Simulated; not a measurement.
Run report: GeSiNH₉, molecular dynamics (part 1 of 3)

System: GeSiNH₉.
Method: RKS PBE-D4/def2-SVP.

It belongs to a series of runs on one base structure; here: dynamics from the highest image of the converged band.

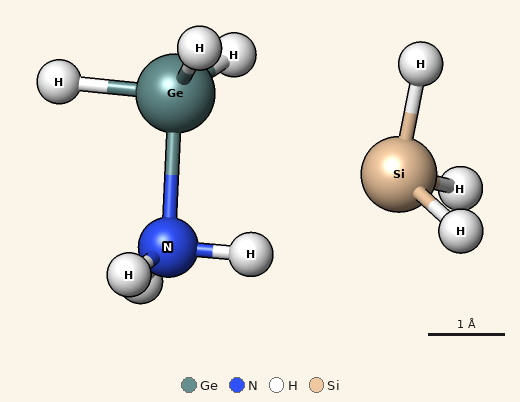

Fig. 1: The starting structure (ball-and-stick view, seen at a tilt). Sticks mark near contacts.

## Input
```yaml
crystal:
  periodic: [false, false, false]
  atoms:
    - { symbol: Ge, position_ang: [-1.462132, 0.074146, 0.0499] }
    - { symbol: "N", position_ang: [-0.178462, -0.677599, 1.440554] }
    - { symbol: H, position_ang: [-1.437204, -0.717705, -1.267908] }
    - { symbol: H, position_ang: [-2.737946, -0.343538, 0.863456] }
    - { symbol: H, position_ang: [-1.391537, 1.607871, -0.009149] }
    - { symbol: H, position_ang: [0.706436, -0.436762, 0.826871] }
    - { symbol: Si, position_ang: [1.472549, 0.435051, -1.079985] }
    - { symbol: H, position_ang: [-0.18092, -0.157783, 2.335886] }
    - { symbol: H, position_ang: [-0.292221, -1.687352, 1.641636] }
    - { symbol: H, position_ang: [2.742725, 1.205654, -0.73753] }
    - { symbol: H, position_ang: [0.780628, 1.37248, -2.06742] }
    - { symbol: H, position_ang: [1.978083, -0.674363, -1.996312] }
basis:
  gaussian: { orbitals: def2-SVP }
hamiltonian:
  xc: pbe
  dispersion: d4
md:
  timestep: 0.5
  n_steps: 200
  ensemble: nve
  temperature: 100.0
  initial_velocities: maxwell_boltzmann
  seed: 4583
```

Machine: 2 threads of Arm Neoverse V1, 24 GiB of memory available, shared host.

Launch command:
```bash
dft run input.yaml --threads 2 --pin off --max-ram 3072MiB --backend cpu --events-out ev --progress --plain --runs-dir out
```

## The program's output
```
Engine: dft, aarch64-unknown-linux-gnu
Functional definition: PBE
  parameter kappa = 0.804
  parameter beta = 0.06672455060314922
  exchange = pbe_x(kappa = kappa, mu = beta*pi^2/3)
  correlation = pbe_c(beta = beta)
1241 factors; their error is unknown
mean field evaluation 1: about -65998.4509 eV, gradient 5.4e1 eV
mean field evaluation 2: about -65986.6694 eV, gradient 8.9e1 eV
mean field evaluation 4: about -66004.4740 eV, gradient 4.8e0 eV
mean field evaluation 8: about -66004.4686 eV, gradient 2.0e-1 eV
mean field evaluation 16: about -66004.4687 eV, gradient 6.1e-5 eV
mean field -66004.46872450 eV, -2425.6194861896 hartree, gradient 6.1e-5 eV, S^2 0.000000; 0 other end points of the search recorded, 0 dependent functions left out
the calculation of the forces begins
reference -66004.46876647 eV, -2425.6194877318 hartree; 31, 31 occupied and 78, 78 virtual orbitals, 1241 factors
md step     0: t =     0.00 fs  T =   100.0 K  F+E_penalty+E_count = -66004.70551862 eV  E_kin = 0.129260 eV  conserved = -66004.57625862 eV  (25 SCF iters)
these checks for a lower state are left out or cut short: starts, cluster_reference, orbital_swaps, neighbouring_geometries, increment
1241 factors; their error is unknown
mean field -66004.46617723 eV, -2425.6193925792 hartree, gradient 1.1e-5 eV, S^2 0.000000; 0 other end points of the search recorded, 0 dependent functions left out
the calculation of the forces begins
reference -66004.46621925 eV, -2425.6193941233 hartree; 31, 31 occupied and 78, 78 virtual orbitals, 1241 factors
md step     1: t =     0.50 fs  T =    98.0 K  F+E_penalty+E_count = -66004.70294936 eV  E_kin = 0.126729 eV  conserved = -66004.57622010 eV  (30 SCF iters)
[... from here on the SCF iterations and repeated set-up lines of each step are left out, up to the last step ...]
md step     2: t =     1.00 fs  T =    92.6 K  F+E_penalty+E_count = -66004.69580348 eV  E_kin = 0.119695 eV  conserved = -66004.57610823 eV  (30 SCF iters)
md step     3: t =     1.50 fs  T =    85.0 K  F+E_penalty+E_count = -66004.68582905 eV  E_kin = 0.109870 eV  conserved = -66004.57595910 eV  (30 SCF iters)
md step     4: t =     2.00 fs  T =    77.0 K  F+E_penalty+E_count = -66004.67534875 eV  E_kin = 0.099524 eV  conserved = -66004.57582429 eV  (31 SCF iters)
md step     5: t =     2.50 fs  T =    70.2 K  F+E_penalty+E_count = -66004.66645514 eV  E_kin = 0.090705 eV  conserved = -66004.57575002 eV  (31 SCF iters)
md step     6: t =     3.00 fs  T =    65.4 K  F+E_penalty+E_count = -66004.66031837 eV  E_kin = 0.084569 eV  conserved = -66004.57574984 eV  (31 SCF iters)
md step     7: t =     3.50 fs  T =    62.8 K  F+E_penalty+E_count = -66004.65696643 eV  E_kin = 0.081164 eV  conserved = -66004.57580236 eV  (31 SCF iters)
md step     8: t =     4.00 fs  T =    61.7 K  F+E_penalty+E_count = -66004.65560176 eV  E_kin = 0.079735 eV  conserved = -66004.57586699 eV  (31 SCF iters)
md step     9: t =     4.50 fs  T =    61.4 K  F+E_penalty+E_count = -66004.65521470 eV  E_kin = 0.079306 eV  conserved = -66004.57590888 eV  (31 SCF iters)
md step    10: t =     5.00 fs  T =    61.3 K  F+E_penalty+E_count = -66004.65512364 eV  E_kin = 0.079209 eV  conserved = -66004.57591450 eV  (29 SCF iters)
md step    11: t =     5.50 fs  T =    61.4 K  F+E_penalty+E_count = -66004.65520052 eV  E_kin = 0.079309 eV  conserved = -66004.57589202 eV  (30 SCF iters)
md step    12: t =     6.00 fs  T =    61.8 K  F+E_penalty+E_count = -66004.65576330 eV  E_kin = 0.079902 eV  conserved = -66004.57586124 eV  (30 SCF iters)
md step    13: t =     6.50 fs  T =    63.0 K  F+E_penalty+E_count = -66004.65727551 eV  E_kin = 0.081433 eV  conserved = -66004.57584295 eV  (30 SCF iters)
md step    14: t =     7.00 fs  T =    65.1 K  F+E_penalty+E_count = -66004.66002139 eV  E_kin = 0.084169 eV  conserved = -66004.57585198 eV  (30 SCF iters)
md step    15: t =     7.50 fs  T =    68.1 K  F+E_penalty+E_count = -66004.66387457 eV  E_kin = 0.087983 eV  conserved = -66004.57589199 eV  (31 SCF iters)
md step    16: t =     8.00 fs  T =    71.4 K  F+E_penalty+E_count = -66004.66822305 eV  E_kin = 0.092265 eV  conserved = -66004.57595808 eV  (26 SCF iters)
md step    17: t =     8.50 fs  T =    74.3 K  F+E_penalty+E_count = -66004.67204979 eV  E_kin = 0.096014 eV  conserved = -66004.57603560 eV  (31 SCF iters)
md step    18: t =     9.00 fs  T =    75.9 K  F+E_penalty+E_count = -66004.67416255 eV  E_kin = 0.098059 eV  conserved = -66004.57610350 eV  (31 SCF iters)
md step    19: t =     9.50 fs  T =    75.3 K  F+E_penalty+E_count = -66004.67353354 eV  E_kin = 0.097396 eV  conserved = -66004.57613715 eV  (31 SCF iters)
md step    20: t =    10.00 fs  T =    72.4 K  F+E_penalty+E_count = -66004.66968737 eV  E_kin = 0.093572 eV  conserved = -66004.57611489 eV  (31 SCF iters)
md step    21: t =    10.50 fs  T =    67.3 K  F+E_penalty+E_count = -66004.66302556 eV  E_kin = 0.086996 eV  conserved = -66004.57602972 eV  (31 SCF iters)
md step    22: t =    11.00 fs  T =    61.1 K  F+E_penalty+E_count = -66004.65492538 eV  E_kin = 0.079027 eV  conserved = -66004.57589789 eV  (31 SCF iters)
md step    23: t =    11.50 fs  T =    55.5 K  F+E_penalty+E_count = -66004.64747370 eV  E_kin = 0.071714 eV  conserved = -66004.57575994 eV  (31 SCF iters)
md step    24: t =    12.00 fs  T =    52.0 K  F+E_penalty+E_count = -66004.64282640 eV  E_kin = 0.067158 eV  conserved = -66004.57566848 eV  (31 SCF iters)
md step    25: t =    12.50 fs  T =    51.6 K  F+E_penalty+E_count = -66004.64240104 eV  E_kin = 0.066738 eV  conserved = -66004.57566260 eV  (31 SCF iters)
md step    26: t =    13.00 fs  T =    54.6 K  F+E_penalty+E_count = -66004.64628678 eV  E_kin = 0.070542 eV  conserved = -66004.57574522 eV  (31 SCF iters)
md step    27: t =    13.50 fs  T =    59.8 K  F+E_penalty+E_count = -66004.65319879 eV  E_kin = 0.077317 eV  conserved = -66004.57588158 eV  (31 SCF iters)
md step    28: t =    14.00 fs  T =    65.7 K  F+E_penalty+E_count = -66004.66100665 eV  E_kin = 0.084988 eV  conserved = -66004.57601852 eV  (31 SCF iters)
md step    29: t =    14.50 fs  T =    70.7 K  F+E_penalty+E_count = -66004.66754839 eV  E_kin = 0.091437 eV  conserved = -66004.57611154 eV  (31 SCF iters)
md step    30: t =    15.00 fs  T =    73.6 K  F+E_penalty+E_count = -66004.67132919 eV  E_kin = 0.095190 eV  conserved = -66004.57613968 eV  (31 SCF iters)
md step    31: t =    15.50 fs  T =    74.1 K  F+E_penalty+E_count = -66004.67185502 eV  E_kin = 0.095746 eV  conserved = -66004.57610879 eV  (31 SCF iters)
md step    32: t =    16.00 fs  T =    72.4 K  F+E_penalty+E_count = -66004.66956815 eV  E_kin = 0.093529 eV  conserved = -66004.57603914 eV  (31 SCF iters)
md step    33: t =    16.50 fs  T =    69.3 K  F+E_penalty+E_count = -66004.66552994 eV  E_kin = 0.089573 eV  conserved = -66004.57595712 eV  (27 SCF iters)
md step    34: t =    17.00 fs  T =    65.9 K  F+E_penalty+E_count = -66004.66100939 eV  E_kin = 0.085123 eV  conserved = -66004.57588633 eV  (32 SCF iters)
md step    35: t =    17.50 fs  T =    62.9 K  F+E_penalty+E_count = -66004.65710932 eV  E_kin = 0.081267 eV  conserved = -66004.57584272 eV  (32 SCF iters)
md step    36: t =    18.00 fs  T =    60.9 K  F+E_penalty+E_count = -66004.65450464 eV  E_kin = 0.078671 eV  conserved = -66004.57583383 eV  (31 SCF iters)
md step    37: t =    18.50 fs  T =    59.9 K  F+E_penalty+E_count = -66004.65332618 eV  E_kin = 0.077469 eV  conserved = -66004.57585700 eV  (31 SCF iters)
md step    38: t =    19.00 fs  T =    59.8 K  F+E_penalty+E_count = -66004.65321003 eV  E_kin = 0.077311 eV  conserved = -66004.57589890 eV  (31 SCF iters)
md step    39: t =    19.50 fs  T =    60.0 K  F+E_penalty+E_count = -66004.65350889 eV  E_kin = 0.077570 eV  conserved = -66004.57593907 eV  (31 SCF iters)
md step    40: t =    20.00 fs  T =    60.1 K  F+E_penalty+E_count = -66004.65361693 eV  E_kin = 0.077661 eV  conserved = -66004.57595587 eV  (31 SCF iters)
md step    41: t =    20.50 fs  T =    59.9 K  F+E_penalty+E_count = -66004.65330338 eV  E_kin = 0.077367 eV  conserved = -66004.57593615 eV  (31 SCF iters)
md step    42: t =    21.00 fs  T =    59.6 K  F+E_penalty+E_count = -66004.65289855 eV  E_kin = 0.077012 eV  conserved = -66004.57588610 eV  (31 SCF iters)
md step    43: t =    21.50 fs  T =    59.8 K  F+E_penalty+E_count = -66004.65318717 eV  E_kin = 0.077355 eV  conserved = -66004.57583229 eV  (31 SCF iters)
md step    44: t =    22.00 fs  T =    61.3 K  F+E_penalty+E_count = -66004.65499602 eV  E_kin = 0.079186 eV  conserved = -66004.57580987 eV  (30 SCF iters)
md step    45: t =    22.50 fs  T =    64.1 K  F+E_penalty+E_count = -66004.65865995 eV  E_kin = 0.082818 eV  conserved = -66004.57584177 eV  (30 SCF iters)
md step    46: t =    23.00 fs  T =    67.9 K  F+E_penalty+E_count = -66004.66367919 eV  E_kin = 0.087756 eV  conserved = -66004.57592308 eV  (32 SCF iters)
md step    47: t =    23.50 fs  T =    71.8 K  F+E_penalty+E_count = -66004.66880036 eV  E_kin = 0.092779 eV  conserved = -66004.57602185 eV  (31 SCF iters)
md step    48: t =    24.00 fs  T =    74.6 K  F+E_penalty+E_count = -66004.67249657 eV  E_kin = 0.096398 eV  conserved = -66004.57609837 eV  (31 SCF iters)
md step    49: t =    24.50 fs  T =    75.4 K  F+E_penalty+E_count = -66004.67357412 eV  E_kin = 0.097449 eV  conserved = -66004.57612509 eV  (30 SCF iters)
md step    50: t =    25.00 fs  T =    73.9 K  F+E_penalty+E_count = -66004.67160177 eV  E_kin = 0.095505 eV  conserved = -66004.57609684 eV  (29 SCF iters)
md step    51: t =    25.50 fs  T =    70.4 K  F+E_penalty+E_count = -66004.66700804 eV  E_kin = 0.090981 eV  conserved = -66004.57602667 eV  (26 SCF iters)
md step    52: t =    26.00 fs  T =    65.7 K  F+E_penalty+E_count = -66004.66088903 eV  E_kin = 0.084953 eV  conserved = -66004.57593624 eV  (30 SCF iters)
md step    53: t =    26.50 fs  T =    61.0 K  F+E_penalty+E_count = -66004.65466818 eV  E_kin = 0.078820 eV  conserved = -66004.57584822 eV  (30 SCF iters)
md step    54: t =    27.00 fs  T =    57.2 K  F+E_penalty+E_count = -66004.64974027 eV  E_kin = 0.073959 eV  conserved = -66004.57578097 eV  (29 SCF iters)
md step    55: t =    27.50 fs  T =    55.3 K  F+E_penalty+E_count = -66004.64717941 eV  E_kin = 0.071434 eV  conserved = -66004.57574539 eV  (29 SCF iters)
md step    56: t =    28.00 fs  T =    55.5 K  F+E_penalty+E_count = -66004.64754983 eV  E_kin = 0.071802 eV  conserved = -66004.57574739 eV  (30 SCF iters)
md step    57: t =    28.50 fs  T =    58.1 K  F+E_penalty+E_count = -66004.65082374 eV  E_kin = 0.075040 eV  conserved = -66004.57578395 eV  (30 SCF iters)
md step    58: t =    29.00 fs  T =    62.3 K  F+E_penalty+E_count = -66004.65643220 eV  E_kin = 0.080588 eV  conserved = -66004.57584384 eV  (30 SCF iters)
md step    59: t =    29.50 fs  T =    67.7 K  F+E_penalty+E_count = -66004.66344905 eV  E_kin = 0.087541 eV  conserved = -66004.57590838 eV  (30 SCF iters)
md step    60: t =    30.00 fs  T =    73.4 K  F+E_penalty+E_count = -66004.67088284 eV  E_kin = 0.094926 eV  conserved = -66004.57595734 eV  (29 SCF iters)
md step    61: t =    30.50 fs  T =    78.9 K  F+E_penalty+E_count = -66004.67798803 eV  E_kin = 0.102011 eV  conserved = -66004.57597734 eV  (29 SCF iters)
md step    62: t =    31.00 fs  T =    83.9 K  F+E_penalty+E_count = -66004.68446261 eV  E_kin = 0.108492 eV  conserved = -66004.57597047 eV  (30 SCF iters)
md step    63: t =    31.50 fs  T =    88.5 K  F+E_penalty+E_count = -66004.69041016 eV  E_kin = 0.114455 eV  conserved = -66004.57595470 eV  (29 SCF iters)
md step    64: t =    32.00 fs  T =    92.9 K  F+E_penalty+E_count = -66004.69605670 eV  E_kin = 0.120101 eV  conserved = -66004.57595543 eV  (30 SCF iters)
md step    65: t =    32.50 fs  T =    97.0 K  F+E_penalty+E_count = -66004.70136841 eV  E_kin = 0.125381 eV  conserved = -66004.57598782 eV  (30 SCF iters)
md step    66: t =    33.00 fs  T =   100.4 K  F+E_penalty+E_count = -66004.70582589 eV  E_kin = 0.129780 eV  conserved = -66004.57604547 eV  (30 SCF iters)
md step    67: t =    33.50 fs  T =   102.5 K  F+E_penalty+E_count = -66004.70853546 eV  E_kin = 0.132435 eV  conserved = -66004.57610030 eV  (30 SCF iters)
md step    68: t =    34.00 fs  T =   102.5 K  F+E_penalty+E_count = -66004.70865733 eV  E_kin = 0.132539 eV  conserved = -66004.57611882 eV  (29 SCF iters)
md step    69: t =    34.50 fs  T =   100.4 K  F+E_penalty+E_count = -66004.70591584 eV  E_kin = 0.129835 eV  conserved = -66004.57608050 eV  (28 SCF iters)
md step    70: t =    35.00 fs  T =    96.6 K  F+E_penalty+E_count = -66004.70091283 eV  E_kin = 0.124924 eV  conserved = -66004.57598906 eV  (30 SCF iters)
md step    71: t =    35.50 fs  T =    92.2 K  F+E_penalty+E_count = -66004.69507653 eV  E_kin = 0.119207 eV  conserved = -66004.57586993 eV  (30 SCF iters)
md step    72: t =    36.00 fs  T =    88.6 K  F+E_penalty+E_count = -66004.69026827 eV  E_kin = 0.114509 eV  conserved = -66004.57575927 eV  (30 SCF iters)
md step    73: t =    36.50 fs  T =    87.1 K  F+E_penalty+E_count = -66004.68821482 eV  E_kin = 0.112523 eV  conserved = -66004.57569146 eV  (29 SCF iters)
md step    74: t =    37.00 fs  T =    88.4 K  F+E_penalty+E_count = -66004.68998316 eV  E_kin = 0.114299 eV  conserved = -66004.57568441 eV  (29 SCF iters)
md step    75: t =    37.50 fs  T =    92.8 K  F+E_penalty+E_count = -66004.69569088 eV  E_kin = 0.119954 eV  conserved = -66004.57573673 eV  (29 SCF iters)
md step    76: t =    38.00 fs  T =    99.6 K  F+E_penalty+E_count = -66004.70452136 eV  E_kin = 0.128691 eV  conserved = -66004.57582996 eV  (32 SCF iters)
md step    77: t =    38.50 fs  T =   107.6 K  F+E_penalty+E_count = -66004.71500627 eV  E_kin = 0.139068 eV  conserved = -66004.57593785 eV  (32 SCF iters)
md step    78: t =    39.00 fs  T =   115.6 K  F+E_penalty+E_count = -66004.72545138 eV  E_kin = 0.149420 eV  conserved = -66004.57603159 eV  (32 SCF iters)
md step    79: t =    39.50 fs  T =   122.5 K  F+E_penalty+E_count = -66004.73438640 eV  E_kin = 0.158297 eV  conserved = -66004.57608897 eV  (31 SCF iters)
md step    80: t =    40.00 fs  T =   127.5 K  F+E_penalty+E_count = -66004.74092253 eV  E_kin = 0.164825 eV  conserved = -66004.57609768 eV  (31 SCF iters)
md step    81: t =    40.50 fs  T =   130.7 K  F+E_penalty+E_count = -66004.74494246 eV  E_kin = 0.168882 eV  conserved = -66004.57606050 eV  (32 SCF iters)
md step    82: t =    41.00 fs  T =   132.3 K  F+E_penalty+E_count = -66004.74705449 eV  E_kin = 0.171060 eV  conserved = -66004.57599471 eV  (30 SCF iters)
md step    83: t =    41.50 fs  T =   133.4 K  F+E_penalty+E_count = -66004.74830420 eV  E_kin = 0.172374 eV  conserved = -66004.57593003 eV  (31 SCF iters)
md step    84: t =    42.00 fs  T =   134.5 K  F+E_penalty+E_count = -66004.74971591 eV  E_kin = 0.173822 eV  conserved = -66004.57589439 eV  (32 SCF iters)
md step    85: t =    42.50 fs  T =   136.1 K  F+E_penalty+E_count = -66004.75185897 eV  E_kin = 0.175959 eV  conserved = -66004.57590011 eV  (31 SCF iters)
md step    86: t =    43.00 fs  T =   138.3 K  F+E_penalty+E_count = -66004.75465241 eV  E_kin = 0.178713 eV  conserved = -66004.57593980 eV  (31 SCF iters)
md step    87: t =    43.50 fs  T =   140.4 K  F+E_penalty+E_count = -66004.75750235 eV  E_kin = 0.181517 eV  conserved = -66004.57598553 eV  (30 SCF iters)
md step    88: t =    44.00 fs  T =   142.1 K  F+E_penalty+E_count = -66004.75971613 eV  E_kin = 0.183708 eV  conserved = -66004.57600825 eV  (28 SCF iters)
md step    89: t =    44.50 fs  T =   143.1 K  F+E_penalty+E_count = -66004.76096138 eV  E_kin = 0.184973 eV  conserved = -66004.57598873 eV  (30 SCF iters)
md step    90: t =    45.00 fs  T =   143.6 K  F+E_penalty+E_count = -66004.76156087 eV  E_kin = 0.185633 eV  conserved = -66004.57592760 eV  (29 SCF iters)
md step    91: t =    45.50 fs  T =   144.4 K  F+E_penalty+E_count = -66004.76248146 eV  E_kin = 0.186636 eV  conserved = -66004.57584553 eV  (30 SCF iters)
md step    92: t =    46.00 fs  T =   146.4 K  F+E_penalty+E_count = -66004.76500927 eV  E_kin = 0.189233 eV  conserved = -66004.57577617 eV  (30 SCF iters)
```

Cost: the PBE-D4/def2-SVP dynamics run behind this (12 atoms in its input) needed 6.5 min (wall time) on 2 threads of Arm Neoverse V1. The machine was shared, so the time is rough. The program was a development build.
